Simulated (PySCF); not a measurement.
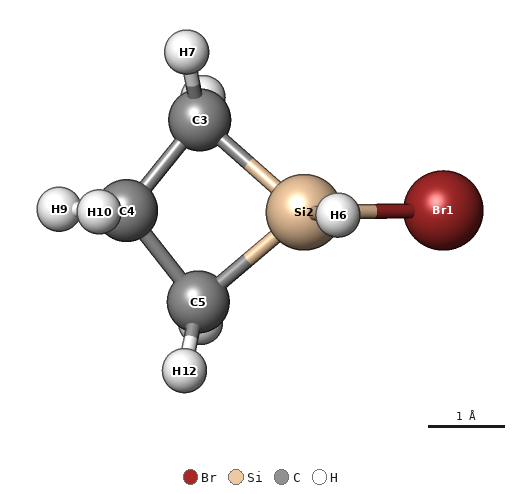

Figure 1. The input geometry of run A (ball-and-stick view, seen on its broad side; atoms are numbered from 1 in the order of the input). Bond lengths as drawn: Br–Si 2.23 Å, C–C 1.55 to 1.56 Å, C–H 1.10 Å, C–Si 1.88 Å and H–Si 1.49 Å.

# C3H7BrSi: one change and its effect

System: C3H7BrSi, SMILES Br[SiH]1CCC1.
Method of run A: TDDFT PBE0/6-31G*, vertical, gas phase, core orbitals frozen in the response (PySCF 2.14.0).

The geometry comes from this level: PBE0-D3(BJ)/def2-SVP. Text and figures count atoms from 1; the logs count them from 0 in places.

## Input, run A
```
{"job": {"kind": "uv", "xc": "PBE0", "basis": "6-31G*"}, "charge": 0, "multiplicity": 1}
Br     2.680736     0.538999    -1.007490
Si     0.774625     0.206842     0.104656
C     -0.780491     1.092782    -0.480716
C     -1.502363    -0.266235    -0.259297
C     -0.312060    -1.263958    -0.348329
H      1.090019     0.342257     1.556623
H     -1.184086     1.967863     0.046379
H     -0.701150     1.331062    -1.553444
H     -2.316688    -0.468470    -0.973822
H     -1.947239    -0.298432     0.748396
H     -0.132006    -1.582937    -1.386869
H     -0.361377    -2.155731     0.291472
```

The first line tells a small driver script what to run in PySCF; the rest is the geometry in Å.

Command:
```bash
OMP_NUM_THREADS=1 python <driver script> task.json out
```

Hardware: 1 CPU thread, shared host.

## Output (run A)
```
coarse grid: 46592 points
cycle   1  E = -2981.2812917814  dE = -6.252e-01  |g| = 3.954e-01  |ddm| = 3.055e+00
cycle   2  E = -2981.2648986676  dE =  1.639e-02  |g| = 4.613e-01  |ddm| = 9.177e-01
cycle   3  E = -2981.3245706609  dE = -5.967e-02  |g| = 3.950e-02  |ddm| = 5.230e-01
cycle   4  E = -2981.3249864647  dE = -4.158e-04  |g| = 1.715e-02  |ddm| = 8.442e-02
cycle   5  E = -2981.3250658287  dE = -7.936e-05  |g| = 3.970e-03  |ddm| = 2.780e-02
cycle   6  E = -2981.3250683051  dE = -2.476e-06  |g| = 5.521e-04  |ddm| = 4.236e-03
final grid: 96232 points
cycle   7  E = -2981.3250538999  dE = -5.498e-08  |g| = 4.970e-04  |ddm| = 1.598e-03
cycle   8  E = -2981.3250539035  dE = -3.625e-09  |g| = 4.777e-04  |ddm| = 1.262e-03
cycle   9  E = -2981.3250539648  dE = -6.129e-08  |g| = 4.767e-05  |ddm| = 6.323e-04
cycle  10  E = -2981.3250539655  dE = -6.344e-10  |g| = 7.175e-06  |ddm| = 7.345e-05
converged SCF energy = -2981.3250539655

Static polarisability (au): isotropic 67.806, principal 56.987 57.582 88.850

Singlet excitations
state   eV       nm        f      main configurations
  1   6.7506    183.7   0.03263   H->L 0.97
  2   6.8379    181.3   0.00980   H-1->L 0.99
  3   7.3023    169.8   0.00773   H->L+1 0.99
  4   7.6911    161.2   0.02310   H-1->L+1 0.65, H-2->L 0.32
  5   7.9012    156.9   0.12437   H-2->L 0.60, H-1->L+1 0.23
  6   8.0011    155.0   0.00406   H-3->L 0.97
  7   8.2866    149.6   0.00201   H-2->L+1 0.99
  8   8.5631    144.8   0.00398   H->L+2 0.52, H-4->L 0.46
  9   8.6661    143.1   0.03626   H-1->L+2 0.93
 10   8.7401    141.9   0.08295   H-3->L+1 0.50, H->L+3 0.18, H-4->L 0.15

Triplet excitations (Tamm-Dancoff, eV): 6.2634 6.3758 6.9111 6.9682
```

Run B used a changed input.

## The two runs side by side

```csv
quantity,run A,run B
outcome,converged,converged
total energy (hartree),−2981.325054,−2981.706381
HOMO (eV),−7.77,−7.85
LUMO (eV),0.37,0.25
dipole moment (D),2.32,1.97
lowest excitation (eV),6.75,6.72
SCF iterations,10,11
strongest computed line (eV),7.90,8.22
basis functions,106,220
wall time (shared host),21 s,61 s
```

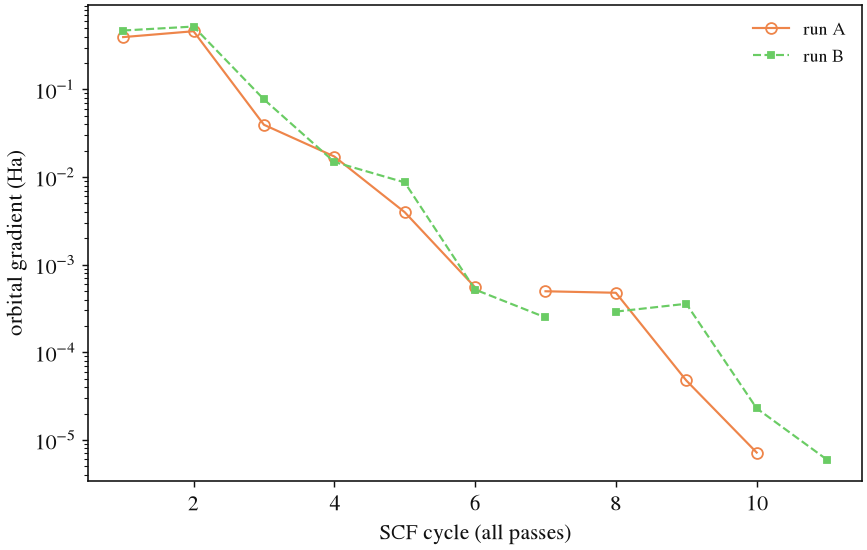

Figure 2. Convergence of the two runs: orbital gradient against the SCF cycle. A break in a curve parts two SCF passes (coarse and final grid). Run A takes 10 cycles in all, and run B takes 11.

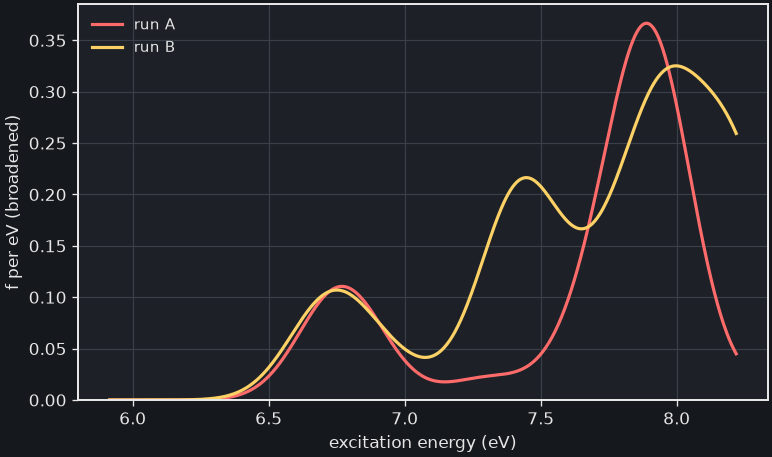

Figure 3. Absorption of the two runs from their computed states, each broadened by a Gaussian of 0.35 eV full width; the range ends where the shorter list of states ends.

Which change of the input explains these differences?

The change (lines with − go, lines with + come):
```diff
-"basis": "6-31G*"
+"basis": "def2-TZVP"
```

The total energy of run B is 239.3 kcal/mol lower, which measures the change of settings and not a stability. The HOMO goes from −7.77 to −7.85 eV. The LUMO goes from 0.37 to 0.25 eV. The dipole moment goes from 2.32 to 1.97 D. The lowest excitation goes from 6.75 to 6.72 eV. The strongest computed line goes from 7.90 to 8.22 eV (the strongest in each run, whichever transition that is). The SCF takes 11 iterations against 10. The basis functions go from 106 to 220.

## Output (run B)
```
coarse grid: 46592 points
cycle   1  E = -2981.6617352937  dE = -6.451e-01  |g| = 4.703e-01  |ddm| = 2.603e+00
cycle   2  E = -2981.6387325366  dE =  2.300e-02  |g| = 5.217e-01  |ddm| = 7.589e-01
cycle   3  E = -2981.7048275325  dE = -6.609e-02  |g| = 7.700e-02  |ddm| = 4.699e-01
cycle   4  E = -2981.7063046237  dE = -1.477e-03  |g| = 1.486e-02  |ddm| = 7.818e-02
cycle   5  E = -2981.7063489462  dE = -4.432e-05  |g| = 8.681e-03  |ddm| = 1.946e-02
cycle   6  E = -2981.7063665361  dE = -1.759e-05  |g| = 5.194e-04  |ddm| = 7.136e-03
cycle   7  E = -2981.7063665929  dE = -5.673e-08  |g| = 2.499e-04  |ddm| = 6.555e-04
final grid: 96232 points
cycle   8  E = -2981.7063809080  dE = -5.679e-08  |g| = 2.912e-04  |ddm| = 3.272e-03
cycle   9  E = -2981.7063808983  dE =  9.693e-09  |g| = 3.577e-04  |ddm| = 5.334e-04
cycle  10  E = -2981.7063809291  dE = -3.087e-08  |g| = 2.291e-05  |ddm| = 2.725e-04
cycle  11  E = -2981.7063809293  dE = -1.301e-10  |g| = 5.939e-06  |ddm| = 2.519e-05
converged SCF energy = -2981.7063809293

Static polarisability (au): isotropic 78.846, principal 68.067 69.451 99.021

Singlet excitations
state   eV       nm        f      main configurations
  1   6.7154    184.6   0.03151   H->L 0.96
  2   6.8345    181.4   0.00873   H-1->L 0.97
  3   7.0030    177.0   0.00753   H->L+1 0.98
  4   7.4251    167.0   0.07519   H-1->L+1 0.88
  5   7.7035    160.9   0.02553   H-2->L 0.58, H->L+2 0.36
  6   7.9264    156.4   0.04804   H->L+2 0.47, H->L+3 0.23, H-2->L 0.19
  7   7.9329    156.3   0.01720   H-3->L 0.80, H-1->L+3 0.14
  8   7.9811    155.3   0.03289   H-1->L+2 0.87
  9   7.9884    155.2   0.00073   H-2->L+1 0.95
 10   8.2189    150.9   0.07758   H->L+3 0.64, H-2->L 0.12, H-4->L 0.09

Triplet excitations (Tamm-Dancoff, eV): 6.2478 6.3823 6.7080 6.7353
```

For both runs: Spin–orbit coupling is left out, which matters for the heavy atoms.

Hardware used for the timed runs behind this: one thread of Arm Neoverse N1. The machines were shared with other jobs.
